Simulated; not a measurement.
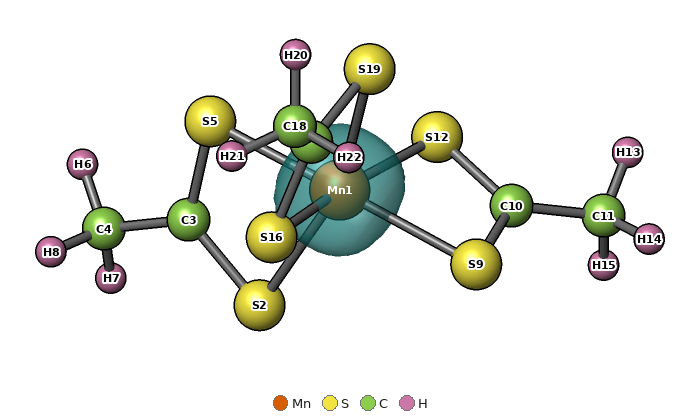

Figure 1: C6H9MnS6 (Mn(S2CMe)3) (quintet). Isosurfaces of the spin density at +0.15 (teal) and −0.15 e/Å³ (pink), seen from one side.

Geometry: PBE-D4/def2-SVP; ⟨S²⟩ = 6.18, above the pure value of 6.00; not at a stationary point (largest force 0.9 eV/Å).

These are results of UKS PBE0-D4/def2-TZVP, not measurements.

```xyz
22

Mn   -0.0463    0.0869    0.0078
S     0.0437    0.2441    2.6024
C     1.6789    0.4784    2.2454
C     2.7017    0.6220    3.3391
S     2.2124    0.5015    0.6122
H     3.5622    1.2383    3.0121
H     2.2454    1.0545    4.2500
H     3.0927   -0.3845    3.6035
S    -2.4081    0.0568   -0.3494
C    -2.2169    1.7421   -0.5263
C    -3.3892    2.6367   -0.7840
S    -0.6401    2.3715   -0.3584
H    -3.0959    3.4985   -1.4157
H    -4.2185    2.0785   -1.2603
H    -3.7596    3.0426    0.1824
S     0.2108   -2.2737   -0.0576
C     0.5078   -2.1012   -1.7421
C     0.7277   -3.3411   -2.5648
S     0.5038   -0.5694   -2.4538
H     1.3310   -3.1126   -3.4639
H     1.2127   -4.1406   -1.9709
H    -0.2560   -3.7291   -2.9077
```

**Where is the unpaired spin?**

The unpaired spin (4 electrons) lies mostly on Mn1 (about 3.9), S19 (about 0.1) and S2 (about 0.1), in electrons by Hirshfeld's partition, with opposite, polarisation-induced spin on S9, S12, S16 and S5.

The PBE0-D4/def2-TZVP single point behind this (22 atoms in its input) took 74 s of wall time on 8 threads of Arm Neoverse V2. Command: `dft run in.yaml --threads 8 --pin off --events-out ev --progress --plain --max-ram 19148MiB`. The host was shared, so the time is rough. The program was a development build.
